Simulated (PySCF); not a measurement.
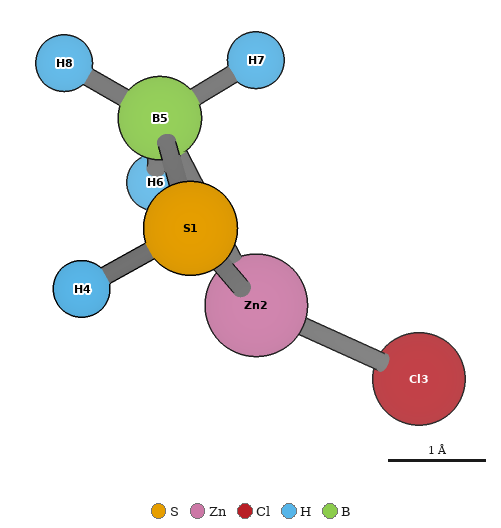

Figure 1. The structure as given in the input (ball-and-stick view, seen at a tilt; atoms are numbered from 1 in the order of the input). Sticks mark near contacts.

ZnBH4SCl: NMR shielding calculation

System: ZnBH4SCl.
Method: GIAO PBE0/pcSseg-1 NMR shielding, non-relativistic, gas phase (PySCF 2.14.0).

The geometry comes from this level: GFN2-xTB, MD frame. Figures and captions count atoms from 1; the log counts them from 0 in places.

### What the program printed
```
coarse grid: 35144 points
cycle   1  E = -2664.1634332172  dE = -9.268e-02  |g| = 1.072e+00  |ddm| = 2.741e+00
cycle   2  E = -2663.9513983556  dE =  2.120e-01  |g| = 1.961e+00  |ddm| = 1.732e+00
cycle   3  E = -2664.2918801463  dE = -3.405e-01  |g| = 8.001e-02  |ddm| = 9.812e-01
cycle   4  E = -2664.2933723213  dE = -1.492e-03  |g| = 4.592e-02  |ddm| = 1.538e-01
cycle   5  E = -2664.2940088184  dE = -6.365e-04  |g| = 7.247e-03  |ddm| = 5.295e-02
cycle   6  E = -2664.2940189046  dE = -1.009e-05  |g| = 1.706e-03  |ddm| = 8.844e-03
cycle   7  E = -2664.2940196301  dE = -7.255e-07  |g| = 5.376e-04  |ddm| = 2.583e-03
final grid: 69232 points
cycle   8  E = -2664.2940500529  dE = -3.393e-08  |g| = 5.932e-04  |ddm| = 1.593e-03
cycle   9  E = -2664.2940500184  dE =  3.452e-08  |g| = 6.999e-04  |ddm| = 1.473e-03
cycle  10  E = -2664.2940501463  dE = -1.278e-07  |g| = 2.685e-05  |ddm| = 8.006e-04
cycle  11  E = -2664.2940501465  dE = -1.796e-10  |g| = 6.497e-06  |ddm| = 3.203e-05
```

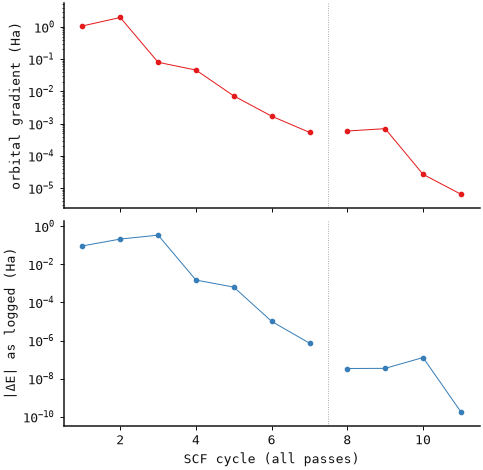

Figure 2. Convergence of the self-consistent field: orbital gradient and size of the energy change against the SCF cycle. The dotted line marks the change from a coarse to the final integration grid. The first 7 cycles use a coarse grid, the final grid takes over at cycle 8, and the field converges after 11 cycles in all.

```
converged SCF energy = -2664.2940501465

GIAO shielding tensors (ppm)
atom      isotropic    diamagn.    paramagn.     s11        s22        s33       span
  0 S      893.467    1058.125    -164.658    733.074    763.388   1183.938    450.864
  1 Zn    1599.297    2525.101    -925.804   1281.152   1473.229   2043.509    762.358
  2 Cl    1037.203    1147.807    -110.604    890.428   1071.101   1150.080    259.652
  3 H       32.962      31.731       1.231     24.013     27.084     47.788     23.775
  4 B      137.051     193.676     -56.625    132.814    135.102    143.236     10.422
  5 H       29.447      27.280       2.167     21.320     27.495     39.526     18.206
  6 H       30.008      29.160       0.847     25.351     28.173     36.498     11.147
  7 H       29.492      28.647       0.845     24.940     27.940     35.596     10.656
```

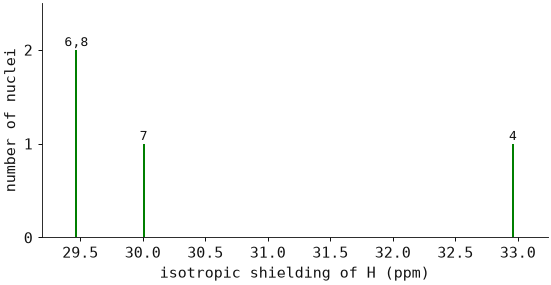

Figure 3. Isotropic shieldings of the hydrogen nuclei in this fixed geometry, labelled by atom number; shielding grows to the right, so chemical shift grows to the left. The least shielded is H6 (29.4 ppm), the most shielded H4 (33.0 ppm).

This output came from the following input.

### The input
```
{"job": {"kind": "nmr", "xc": "PBE0", "basis": "pcSseg-1", "pop": false}, "charge": 0, "multiplicity": 1, "parts": [{"atoms": "0-3", "charge": 0, "multiplicity": 1}, {"atoms": "4-7", "charge": 0, "multiplicity": 1}]}
S     -1.311369    -0.728597    -0.735062
Zn    -0.346455     0.945181     0.629655
Cl     1.272100     1.375108     2.002638
H     -1.556390     0.070416    -1.713703
B     -2.445973     0.176421     0.626532
H     -2.012664     1.367682     0.992737
H     -2.272080    -0.435038     1.603020
H     -3.515247     0.379275     0.286891
```

The first line tells a small driver script what to run in PySCF; the rest is the geometry in Å.

Launched with:
```bash
OMP_NUM_THREADS=1 python <driver script> task.json out
```

### Results in brief

```tsv
quantity	value
outcome	converged
total energy	−2664.294050 hartree
HOMO	−8.24 eV
LUMO	−1.95 eV
dipole moment	3.71 D
isotropic shielding, S	893.5 ppm
isotropic shielding, Zn	1599.3 ppm
isotropic shielding, Cl	1037.2 ppm
isotropic shielding, H	29.4 to 33.0 ppm
isotropic shielding, B	137.1 ppm
hardware	1 CPU thread, shared host
wall time	7.9 s
peak memory	0.73 GiB
```

Hardware used: one thread of Arm Neoverse V1. The machine was shared with other jobs.
